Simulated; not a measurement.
# AlN3H8: molecular dynamics (part 1 of 5)

The run: molecular dynamics of AlN3H8. Method and program: RKS LDA/6-31G*.

It belongs to a series of runs on one base structure; here: dynamics from the highest image of the converged band. Figures and captions count atoms from 1; the log counts them from 0 in places.

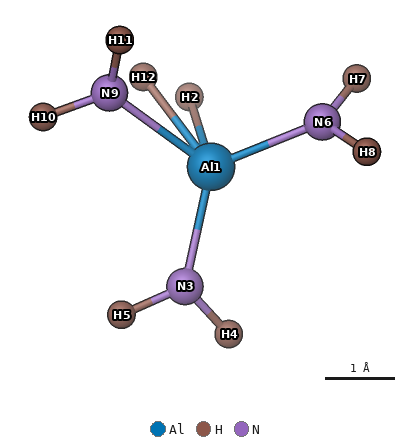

*The input geometry (ball-and-stick view, seen on its broad side; atoms are numbered from 1 in the order of the input). Sticks mark near contacts.*

Bond lengths as drawn: Al–H 1.84 to 1.88 Å, Al–N 1.78 to 1.89 Å and H–N 1.02 to 1.03 Å.

**Summary**

| quantity | value |
| --- | --- |
| outcome | finished |
| mean temperature over the second half | 473 K |
| trajectory | 200 steps, 100 fs |
| ensemble | nve |
| temperature in the input | 100.0 K |
| time step | 0.5 fs |
| potential energy (last step) | −11131.2450 eV |
| mean-field energy (last step) | −11131.2450 eV |
| largest force (length of the vector) (last step) | 3.409 eV/Å |
| hardware | 1 thread of Arm Neoverse V2, 24 GiB of memory available, shared host |
| wall time | 5.6 min |
| peak memory | 0.11 GiB |

**Notes**

So short a trajectory is not equilibrated.

**Input**
```yaml
crystal:
  periodic: [false, false, false]
  atoms:
    - { symbol: Al, position_ang: [0.048683, 0.516259, -0.190856] }
    - { symbol: H, position_ang: [-0.290589, -0.104202, 1.548807] }
    - { symbol: "N", position_ang: [1.613831, 0.102451, -0.928149] }
    - { symbol: H, position_ang: [1.792557, -0.798859, -1.373533] }
    - { symbol: H, position_ang: [2.486977, 0.611611, -0.786886] }
    - { symbol: "N", position_ang: [-1.529035, 0.086621, -0.903765] }
    - { symbol: H, position_ang: [-2.23035, -0.454184, -0.395901] }
    - { symbol: H, position_ang: [-1.709296, 0.056737, -1.90827] }
    - { symbol: "N", position_ang: [0.1024, 2.092203, 0.844867] }
    - { symbol: H, position_ang: [0.969319, 2.577757, 1.099727] }
    - { symbol: H, position_ang: [-0.671768, 2.759982, 0.759953] }
    - { symbol: H, position_ang: [-0.188129, 0.898524, 1.596807] }
basis:
  gaussian: { orbitals: "6-31G*" }
hamiltonian:
  xc: lda
md:
  timestep: 0.5
  n_steps: 200
  ensemble: nve
  temperature: 100.0
  initial_velocities: maxwell_boltzmann
  seed: 8253
```

Launch command:
```bash
dft run input.yaml --threads 1 --pin off --max-ram 2048MiB --backend cpu --events-out ev --progress --plain --runs-dir out
```

**Output**
```
Engine: dft, aarch64-unknown-linux-gnu
Functional definition: SPW92
  exchange = slater_x
  correlation = pw_c
1112 factors; their error is unknown
mean field evaluation 1: about -11107.4404 eV, gradient 1.1e2 eV
mean field evaluation 2: about -11032.9224 eV, gradient 1.9e2 eV
mean field evaluation 4: about -11130.6624 eV, gradient 1.1e1 eV
mean field evaluation 8: about -11130.9316 eV, gradient 1.4e-1 eV
mean field evaluation 16: about -11130.8960 eV, gradient 1.6e-4 eV
mean field -11130.89603281 eV, -409.0528844135 hartree, gradient 4.0e-5 eV, S^2 0.000000; 0 other end points of the search recorded, 0 dependent functions left out
the calculation of the forces begins
reference -11130.89607656 eV, -409.0528860211 hartree; 21, 21 occupied and 59, 59 virtual orbitals, 1112 factors
md step     0: t =     0.00 fs  T =   100.0 K  F+E_penalty+E_count = -11130.89603281 eV  E_kin = 0.129260 eV  conserved = -11130.76677281 eV  (27 SCF iters)
these checks for a lower state are left out or cut short: starts, cluster_reference, orbital_swaps, neighbouring_geometries, increment
1112 factors; their error is unknown
mean field -11130.88935027 eV, -409.0526388348 hartree, gradient 6.7e-6 eV, S^2 0.000000; 0 other end points of the search recorded, 0 dependent functions left out
the calculation of the forces begins
reference -11130.88939404 eV, -409.0526404432 hartree; 21, 21 occupied and 59, 59 virtual orbitals, 1112 factors
md step     1: t =     0.50 fs  T =    94.9 K  F+E_penalty+E_count = -11130.88935027 eV  E_kin = 0.122705 eV  conserved = -11130.76664550 eV  (30 SCF iters)
[... from here on the SCF iterations and repeated set-up lines of each step are left out, up to the last step ...]
md step     2: t =     1.00 fs  T =    81.8 K  F+E_penalty+E_count = -11130.87197627 eV  E_kin = 0.105771 eV  conserved = -11130.76620568 eV  (30 SCF iters)
md step     3: t =     1.50 fs  T =    65.9 K  F+E_penalty+E_count = -11130.85088129 eV  E_kin = 0.085246 eV  conserved = -11130.76563523 eV  (30 SCF iters)
md step     4: t =     2.00 fs  T =    53.9 K  F+E_penalty+E_count = -11130.83492461 eV  E_kin = 0.069703 eV  conserved = -11130.76522208 eV  (30 SCF iters)
md step     5: t =     2.50 fs  T =    50.5 K  F+E_penalty+E_count = -11130.83046732 eV  E_kin = 0.065276 eV  conserved = -11130.76519096 eV  (30 SCF iters)
md step     6: t =     3.00 fs  T =    56.1 K  F+E_penalty+E_count = -11130.83800265 eV  E_kin = 0.072457 eV  conserved = -11130.76554609 eV  (30 SCF iters)
md step     7: t =     3.50 fs  T =    66.5 K  F+E_penalty+E_count = -11130.85208312 eV  E_kin = 0.086010 eV  conserved = -11130.76607285 eV  (30 SCF iters)
md step     8: t =     4.00 fs  T =    75.8 K  F+E_penalty+E_count = -11130.86453254 eV  E_kin = 0.098040 eV  conserved = -11130.76649286 eV  (30 SCF iters)
md step     9: t =     4.50 fs  T =    79.0 K  F+E_penalty+E_count = -11130.86869077 eV  E_kin = 0.102063 eV  conserved = -11130.76662727 eV  (30 SCF iters)
md step    10: t =     5.00 fs  T =    74.1 K  F+E_penalty+E_count = -11130.86224638 eV  E_kin = 0.095791 eV  conserved = -11130.76645510 eV  (30 SCF iters)
md step    11: t =     5.50 fs  T =    63.1 K  F+E_penalty+E_count = -11130.84768598 eV  E_kin = 0.081611 eV  conserved = -11130.76607534 eV  (30 SCF iters)
md step    12: t =     6.00 fs  T =    50.4 K  F+E_penalty+E_count = -11130.83082755 eV  E_kin = 0.065186 eV  conserved = -11130.76564136 eV  (30 SCF iters)
md step    13: t =     6.50 fs  T =    41.1 K  F+E_penalty+E_count = -11130.81842306 eV  E_kin = 0.053117 eV  conserved = -11130.76530607 eV  (30 SCF iters)
md step    14: t =     7.00 fs  T =    39.1 K  F+E_penalty+E_count = -11130.81572064 eV  E_kin = 0.050539 eV  conserved = -11130.76518205 eV  (30 SCF iters)
md step    15: t =     7.50 fs  T =    45.9 K  F+E_penalty+E_count = -11130.82466218 eV  E_kin = 0.059350 eV  conserved = -11130.76531240 eV  (30 SCF iters)
md step    16: t =     8.00 fs  T =    60.0 K  F+E_penalty+E_count = -11130.84319981 eV  E_kin = 0.077543 eV  conserved = -11130.76565646 eV  (30 SCF iters)
md step    17: t =     8.50 fs  T =    77.2 K  F+E_penalty+E_count = -11130.86594775 eV  E_kin = 0.099848 eV  conserved = -11130.76609935 eV  (30 SCF iters)
md step    18: t =     9.00 fs  T =    92.5 K  F+E_penalty+E_count = -11130.88602314 eV  E_kin = 0.119543 eV  conserved = -11130.76648034 eV  (28 SCF iters)
md step    19: t =     9.50 fs  T =   101.3 K  F+E_penalty+E_count = -11130.89760006 eV  E_kin = 0.130962 eV  conserved = -11130.76663759 eV  (28 SCF iters)
md step    20: t =    10.00 fs  T =   102.1 K  F+E_penalty+E_count = -11130.89843154 eV  E_kin = 0.131962 eV  conserved = -11130.76646942 eV  (29 SCF iters)
md step    21: t =    10.50 fs  T =    97.0 K  F+E_penalty+E_count = -11130.89135304 eV  E_kin = 0.125349 eV  conserved = -11130.76600377 eV  (29 SCF iters)
md step    22: t =    11.00 fs  T =    91.5 K  F+E_penalty+E_count = -11130.88373403 eV  E_kin = 0.118303 eV  conserved = -11130.76543078 eV  (28 SCF iters)
md step    23: t =    11.50 fs  T =    92.4 K  F+E_penalty+E_count = -11130.88448572 eV  E_kin = 0.119452 eV  conserved = -11130.76503390 eV  (28 SCF iters)
md step    24: t =    12.00 fs  T =   104.2 K  F+E_penalty+E_count = -11130.89975002 eV  E_kin = 0.134728 eV  conserved = -11130.76502222 eV  (29 SCF iters)
md step    25: t =    12.50 fs  T =   127.2 K  F+E_penalty+E_count = -11130.92977215 eV  E_kin = 0.164386 eV  conserved = -11130.76538630 eV  (29 SCF iters)
md step    26: t =    13.00 fs  T =   157.1 K  F+E_penalty+E_count = -11130.96904411 eV  E_kin = 0.203130 eV  conserved = -11130.76591424 eV  (29 SCF iters)
md step    27: t =    13.50 fs  T =   188.1 K  F+E_penalty+E_count = -11131.00949108 eV  E_kin = 0.243139 eV  conserved = -11130.76635190 eV  (29 SCF iters)
md step    28: t =    14.00 fs  T =   214.9 K  F+E_penalty+E_count = -11131.04438253 eV  E_kin = 0.277823 eV  conserved = -11130.76655949 eV  (28 SCF iters)
md step    29: t =    14.50 fs  T =   235.2 K  F+E_penalty+E_count = -11131.07062233 eV  E_kin = 0.304065 eV  conserved = -11130.76655765 eV  (29 SCF iters)
md step    30: t =    15.00 fs  T =   249.2 K  F+E_penalty+E_count = -11131.08862517 eV  E_kin = 0.322151 eV  conserved = -11130.76647442 eV  (29 SCF iters)
md step    31: t =    15.50 fs  T =   258.4 K  F+E_penalty+E_count = -11131.10050773 eV  E_kin = 0.334062 eV  conserved = -11130.76644577 eV  (29 SCF iters)
md step    32: t =    16.00 fs  T =   264.2 K  F+E_penalty+E_count = -11131.10806540 eV  E_kin = 0.341550 eV  conserved = -11130.76651502 eV  (29 SCF iters)
md step    33: t =    16.50 fs  T =   267.3 K  F+E_penalty+E_count = -11131.11205154 eV  E_kin = 0.345482 eV  conserved = -11130.76656974 eV  (30 SCF iters)
md step    34: t =    17.00 fs  T =   268.6 K  F+E_penalty+E_count = -11131.11362476 eV  E_kin = 0.347227 eV  conserved = -11130.76639734 eV  (30 SCF iters)
md step    35: t =    17.50 fs  T =   271.6 K  F+E_penalty+E_count = -11131.11704329 eV  E_kin = 0.351125 eV  conserved = -11130.76591806 eV  (30 SCF iters)
md step    36: t =    18.00 fs  T =   282.3 K  F+E_penalty+E_count = -11131.13029804 eV  E_kin = 0.364863 eV  conserved = -11130.76543538 eV  (30 SCF iters)
md step    37: t =    18.50 fs  T =   305.6 K  F+E_penalty+E_count = -11131.16051319 eV  E_kin = 0.395017 eV  conserved = -11130.76549615 eV  (30 SCF iters)
md step    38: t =    19.00 fs  T =   340.5 K  F+E_penalty+E_count = -11131.20643846 eV  E_kin = 0.440144 eV  conserved = -11130.76629482 eV  (28 SCF iters)
md step    39: t =    19.50 fs  T =   378.2 K  F+E_penalty+E_count = -11131.25613245 eV  E_kin = 0.488797 eV  conserved = -11130.76733557 eV  (30 SCF iters)
md step    40: t =    20.00 fs  T =   407.1 K  F+E_penalty+E_count = -11131.29413040 eV  E_kin = 0.526234 eV  conserved = -11130.76789690 eV  (31 SCF iters)
md step    41: t =    20.50 fs  T =   420.9 K  F+E_penalty+E_count = -11131.31174985 eV  E_kin = 0.544040 eV  conserved = -11130.76770958 eV  (31 SCF iters)
md step    42: t =    21.00 fs  T =   420.9 K  F+E_penalty+E_count = -11131.31116944 eV  E_kin = 0.544096 eV  conserved = -11130.76707297 eV  (30 SCF iters)
md step    43: t =    21.50 fs  T =   413.8 K  F+E_penalty+E_count = -11131.30137144 eV  E_kin = 0.534908 eV  conserved = -11130.76646308 eV  (30 SCF iters)
md step    44: t =    22.00 fs  T =   406.3 K  F+E_penalty+E_count = -11131.29128235 eV  E_kin = 0.525140 eV  conserved = -11130.76614188 eV  (30 SCF iters)
md step    45: t =    22.50 fs  T =   402.1 K  F+E_penalty+E_count = -11131.28578581 eV  E_kin = 0.519718 eV  conserved = -11130.76606816 eV  (30 SCF iters)
md step    46: t =    23.00 fs  T =   402.3 K  F+E_penalty+E_count = -11131.28612430 eV  E_kin = 0.520069 eV  conserved = -11130.76605570 eV  (30 SCF iters)
md step    47: t =    23.50 fs  T =   407.4 K  F+E_penalty+E_count = -11131.29253394 eV  E_kin = 0.526564 eV  conserved = -11130.76597029 eV  (30 SCF iters)
md step    48: t =    24.00 fs  T =   418.1 K  F+E_penalty+E_count = -11131.30623285 eV  E_kin = 0.540412 eV  conserved = -11130.76582038 eV  (30 SCF iters)
md step    49: t =    24.50 fs  T =   436.0 K  F+E_penalty+E_count = -11131.32933895 eV  E_kin = 0.563605 eV  conserved = -11130.76573431 eV  (30 SCF iters)
md step    50: t =    25.00 fs  T =   461.9 K  F+E_penalty+E_count = -11131.36297669 eV  E_kin = 0.597092 eV  conserved = -11130.76588438 eV  (30 SCF iters)
md step    51: t =    25.50 fs  T =   493.9 K  F+E_penalty+E_count = -11131.40474677 eV  E_kin = 0.638357 eV  conserved = -11130.76638943 eV  (30 SCF iters)
md step    52: t =    26.00 fs  T =   526.0 K  F+E_penalty+E_count = -11131.44709586 eV  E_kin = 0.679890 eV  conserved = -11130.76720633 eV  (30 SCF iters)
md step    53: t =    26.50 fs  T =   549.5 K  F+E_penalty+E_count = -11131.47825626 eV  E_kin = 0.710221 eV  conserved = -11130.76803563 eV  (30 SCF iters)
md step    54: t =    27.00 fs  T =   556.0 K  F+E_penalty+E_count = -11131.48703178 eV  E_kin = 0.718688 eV  conserved = -11130.76834411 eV  (30 SCF iters)
md step    55: t =    27.50 fs  T =   543.9 K  F+E_penalty+E_count = -11131.47069528 eV  E_kin = 0.703014 eV  conserved = -11130.76768173 eV  (30 SCF iters)
md step    56: t =    28.00 fs  T =   522.0 K  F+E_penalty+E_count = -11131.44096690 eV  E_kin = 0.674705 eV  conserved = -11130.76626208 eV  (30 SCF iters)
md step    57: t =    28.50 fs  T =   506.6 K  F+E_penalty+E_count = -11131.41996700 eV  E_kin = 0.654817 eV  conserved = -11130.76514994 eV  (28 SCF iters)
md step    58: t =    29.00 fs  T =   510.0 K  F+E_penalty+E_count = -11131.42450974 eV  E_kin = 0.659178 eV  conserved = -11130.76533194 eV  (30 SCF iters)
md step    59: t =    29.50 fs  T =   530.4 K  F+E_penalty+E_count = -11131.45216707 eV  E_kin = 0.685605 eV  conserved = -11130.76656162 eV  (31 SCF iters)
md step    60: t =    30.00 fs  T =   554.6 K  F+E_penalty+E_count = -11131.48460726 eV  E_kin = 0.716902 eV  conserved = -11130.76770510 eV  (31 SCF iters)
md step    61: t =    30.50 fs  T =   569.1 K  F+E_penalty+E_count = -11131.50363790 eV  E_kin = 0.735590 eV  conserved = -11130.76804831 eV  (31 SCF iters)
md step    62: t =    31.00 fs  T =   568.2 K  F+E_penalty+E_count = -11131.50216796 eV  E_kin = 0.734431 eV  conserved = -11130.76773666 eV  (31 SCF iters)
md step    63: t =    31.50 fs  T =   553.8 K  F+E_penalty+E_count = -11131.48312929 eV  E_kin = 0.715901 eV  conserved = -11130.76722823 eV  (30 SCF iters)
md step    64: t =    32.00 fs  T =   531.1 K  F+E_penalty+E_count = -11131.45322946 eV  E_kin = 0.686449 eV  conserved = -11130.76678041 eV  (30 SCF iters)
md step    65: t =    32.50 fs  T =   504.9 K  F+E_penalty+E_count = -11131.41897915 eV  E_kin = 0.652581 eV  conserved = -11130.76639771 eV  (30 SCF iters)
md step    66: t =    33.00 fs  T =   479.8 K  F+E_penalty+E_count = -11131.38625239 eV  E_kin = 0.620238 eV  conserved = -11130.76601468 eV  (30 SCF iters)
md step    67: t =    33.50 fs  T =   460.6 K  F+E_penalty+E_count = -11131.36099449 eV  E_kin = 0.595356 eV  conserved = -11130.76563844 eV  (30 SCF iters)
md step    68: t =    34.00 fs  T =   451.5 K  F+E_penalty+E_count = -11131.34897341 eV  E_kin = 0.583597 eV  conserved = -11130.76537673 eV  (30 SCF iters)
md step    69: t =    34.50 fs  T =   455.4 K  F+E_penalty+E_count = -11131.35409408 eV  E_kin = 0.588705 eV  conserved = -11130.76538933 eV  (30 SCF iters)
md step    70: t =    35.00 fs  T =   472.1 K  F+E_penalty+E_count = -11131.37599096 eV  E_kin = 0.610183 eV  conserved = -11130.76580763 eV  (30 SCF iters)
md step    71: t =    35.50 fs  T =   496.3 K  F+E_penalty+E_count = -11131.40816768 eV  E_kin = 0.641531 eV  conserved = -11130.76663625 eV  (31 SCF iters)
md step    72: t =    36.00 fs  T =   518.8 K  F+E_penalty+E_count = -11131.43821500 eV  E_kin = 0.670566 eV  conserved = -11130.76764947 eV  (29 SCF iters)
md step    73: t =    36.50 fs  T =   528.6 K  F+E_penalty+E_count = -11131.45158727 eV  E_kin = 0.683238 eV  conserved = -11130.76834922 eV  (31 SCF iters)
md step    74: t =    37.00 fs  T =   519.2 K  F+E_penalty+E_count = -11131.43924751 eV  E_kin = 0.671100 eV  conserved = -11130.76814799 eV  (31 SCF iters)
md step    75: t =    37.50 fs  T =   494.4 K  F+E_penalty+E_count = -11131.40598221 eV  E_kin = 0.639078 eV  conserved = -11130.76690460 eV  (31 SCF iters)
md step    76: t =    38.00 fs  T =   468.9 K  F+E_penalty+E_count = -11131.37152662 eV  E_kin = 0.606108 eV  conserved = -11130.76541867 eV  (28 SCF iters)
md step    77: t =    38.50 fs  T =   459.0 K  F+E_penalty+E_count = -11131.35830850 eV  E_kin = 0.593361 eV  conserved = -11130.76494703 eV  (30 SCF iters)
md step    78: t =    39.00 fs  T =   470.1 K  F+E_penalty+E_count = -11131.37351767 eV  E_kin = 0.607681 eV  conserved = -11130.76583701 eV  (30 SCF iters)
md step    79: t =    39.50 fs  T =   492.8 K  F+E_penalty+E_count = -11131.40415977 eV  E_kin = 0.637012 eV  conserved = -11130.76714803 eV  (29 SCF iters)
md step    80: t =    40.00 fs  T =   512.3 K  F+E_penalty+E_count = -11131.43009648 eV  E_kin = 0.662237 eV  conserved = -11130.76785910 eV  (30 SCF iters)
md step    81: t =    40.50 fs  T =   519.3 K  F+E_penalty+E_count = -11131.43899995 eV  E_kin = 0.671198 eV  conserved = -11130.76780215 eV  (30 SCF iters)
md step    82: t =    41.00 fs  T =   512.5 K  F+E_penalty+E_count = -11131.42984478 eV  E_kin = 0.662470 eV  conserved = -11130.76737433 eV  (30 SCF iters)
md step    83: t =    41.50 fs  T =   495.9 K  F+E_penalty+E_count = -11131.40786768 eV  E_kin = 0.640948 eV  conserved = -11130.76692015 eV  (29 SCF iters)
md step    84: t =    42.00 fs  T =   474.2 K  F+E_penalty+E_count = -11131.37952659 eV  E_kin = 0.613002 eV  conserved = -11130.76652477 eV  (30 SCF iters)
md step    85: t =    42.50 fs  T =   452.4 K  F+E_penalty+E_count = -11131.35089546 eV  E_kin = 0.584753 eV  conserved = -11130.76614214 eV  (29 SCF iters)
md step    86: t =    43.00 fs  T =   435.0 K  F+E_penalty+E_count = -11131.32802494 eV  E_kin = 0.562268 eV  conserved = -11130.76575659 eV  (29 SCF iters)
md step    87: t =    43.50 fs  T =   426.7 K  F+E_penalty+E_count = -11131.31697555 eV  E_kin = 0.551530 eV  conserved = -11130.76544569 eV  (29 SCF iters)
md step    88: t =    44.00 fs  T =   431.1 K  F+E_penalty+E_count = -11131.32254358 eV  E_kin = 0.557189 eV  conserved = -11130.76535458 eV  (29 SCF iters)
md step    89: t =    44.50 fs  T =   449.0 K  F+E_penalty+E_count = -11131.34603841 eV  E_kin = 0.580413 eV  conserved = -11130.76562581 eV  (29 SCF iters)
md step    90: t =    45.00 fs  T =   477.2 K  F+E_penalty+E_count = -11131.38319984 eV  E_kin = 0.616890 eV  conserved = -11130.76630996 eV  (29 SCF iters)
md step    91: t =    45.50 fs  T =   507.8 K  F+E_penalty+E_count = -11131.42364642 eV  E_kin = 0.656374 eV  conserved = -11130.76727199 eV  (29 SCF iters)
md step    92: t =    46.00 fs  T =   530.0 K  F+E_penalty+E_count = -11131.45325791 eV  E_kin = 0.685131 eV  conserved = -11130.76812721 eV  (29 SCF iters)
md step    93: t =    46.50 fs  T =   535.3 K  F+E_penalty+E_count = -11131.46024106 eV  E_kin = 0.691919 eV  conserved = -11130.76832203 eV  (29 SCF iters)
md step    94: t =    47.00 fs  T =   522.8 K  F+E_penalty+E_count = -11131.44326821 eV  E_kin = 0.675761 eV  conserved = -11130.76750760 eV  (29 SCF iters)
md step    95: t =    47.50 fs  T =   502.7 K  F+E_penalty+E_count = -11131.41592098 eV  E_kin = 0.649848 eV  conserved = -11130.76607330 eV  (29 SCF iters)
md step    96: t =    48.00 fs  T =   491.3 K  F+E_penalty+E_count = -11131.40019477 eV  E_kin = 0.635074 eV  conserved = -11130.76512087 eV  (27 SCF iters)
md step    97: t =    48.50 fs  T =   499.0 K  F+E_penalty+E_count = -11131.41039456 eV  E_kin = 0.644970 eV  conserved = -11130.76542467 eV  (31 SCF iters)
md step    98: t =    49.00 fs  T =   522.6 K  F+E_penalty+E_count = -11131.44211521 eV  E_kin = 0.675554 eV  conserved = -11130.76656143 eV  (29 SCF iters)
md step    99: t =    49.50 fs  T =   549.7 K  F+E_penalty+E_count = -11131.47800287 eV  E_kin = 0.710487 eV  conserved = -11130.76751544 eV  (30 SCF iters)
md step   100: t =    50.00 fs  T =   568.3 K  F+E_penalty+E_count = -11131.50231360 eV  E_kin = 0.734525 eV  conserved = -11130.76778845 eV  (29 SCF iters)
md step   101: t =    50.50 fs  T =   573.6 K  F+E_penalty+E_count = -11131.50893686 eV  E_kin = 0.741371 eV  conserved = -11130.76756564 eV  (29 SCF iters)
md step   102: t =    51.00 fs  T =   566.6 K  F+E_penalty+E_count = -11131.49962759 eV  E_kin = 0.732431 eV  conserved = -11130.76719623 eV  (29 SCF iters)
md step   103: t =    51.50 fs  T =   551.1 K  F+E_penalty+E_count = -11131.47919235 eV  E_kin = 0.712353 eV  conserved = -11130.76683960 eV  (29 SCF iters)
md step   104: t =    52.00 fs  T =   531.1 K  F+E_penalty+E_count = -11131.45292513 eV  E_kin = 0.686444 eV  conserved = -11130.76648105 eV  (30 SCF iters)
md step   105: t =    52.50 fs  T =   510.9 K  F+E_penalty+E_count = -11131.42648425 eV  E_kin = 0.660397 eV  conserved = -11130.76608726 eV  (29 SCF iters)
md step   106: t =    53.00 fs  T =   495.5 K  F+E_penalty+E_count = -11131.40613299 eV  E_kin = 0.640427 eV  conserved = -11130.76570567 eV  (29 SCF iters)
md step   107: t =    53.50 fs  T =   489.3 K  F+E_penalty+E_count = -11131.39787773 eV  E_kin = 0.632412 eV  conserved = -11130.76546613 eV  (30 SCF iters)
md step   108: t =    54.00 fs  T =   495.1 K  F+E_penalty+E_count = -11131.40544489 eV  E_kin = 0.639924 eV  conserved = -11130.76552047 eV  (29 SCF iters)
```
